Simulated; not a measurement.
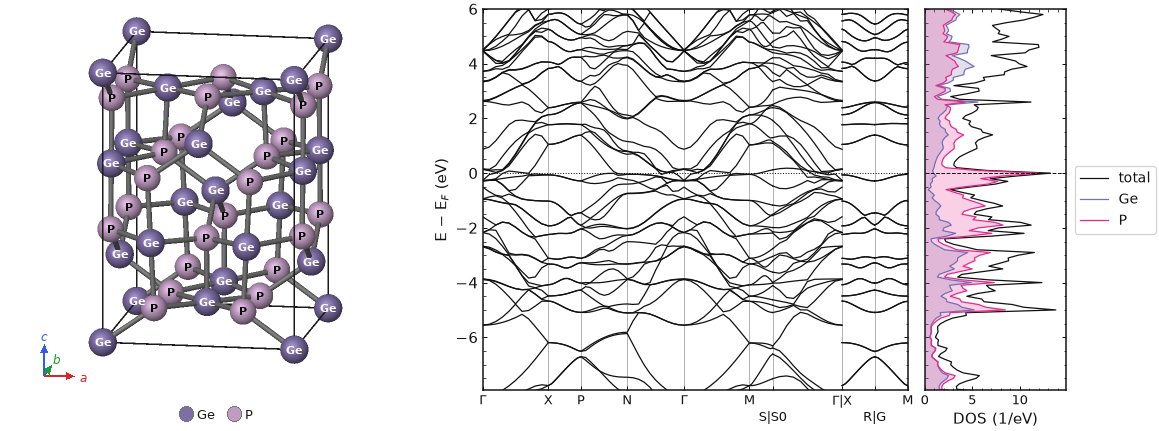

Band structure and density of states, beside the structure. Energies are counted from the Fermi level. The partial curves are projected on Löwdin-orthogonalised atomic shells.

Calculation on Ge3P4, space group I4_1/amd (No. 141), 14 atoms in the cell.

Computed with an electronic-structure code: DFT PBE, scalar-relativistic, plane waves, PAW, no spin polarisation, 8×8×8 k mesh, 420 eV cutoff.

Q: Metal, semiconductor or insulator?

A: A metal: bands cross the Fermi level along this path.

Q: What is the density of states at the Fermi level?

A: The density of states at the Fermi level isn't well fixed here: it changes fast, and within 0.3 eV it runs from 3.1 to 13 per eV and cell.

The structure is an invented one, so it need not be a known or stable phase.

Run time: the PBE single point behind this (14 atoms in its input) took 12 min of wall time on one thread of Arm Neoverse N1, with a peak memory of 1.8 GiB. The host was shared with other jobs. The program was a development build.
